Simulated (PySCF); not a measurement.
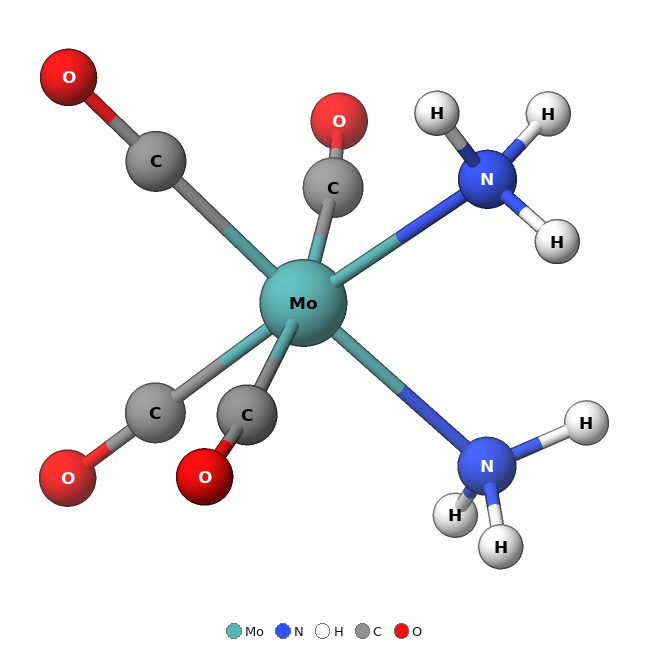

A metal compound. The species is neutral and a spin singlet. The geometry was computed by an optimisation with PBE0-D3(BJ)/def2-SVP. No frequency run is at hand to confirm it as a minimum.

Question. What is the coordination number of the metal, and which atoms bind to it?

Answer. Mo binds 6 atoms: 2 N at 2.34 Å, 4 C at 1.95–2.03 Å. The arrangement is octahedral.

Question. Give the formal oxidation state and the d-electron count.

Answer. Mo(0), d⁶, counting the ligands as closed-shell ions or neutral donors.

Cost: the PBE0-D3(BJ)/def2-SVP geometry optimisation behind this took 9.5 min (wall time) on one thread of Intel Xeon at 2.5 GHz. Shared host.
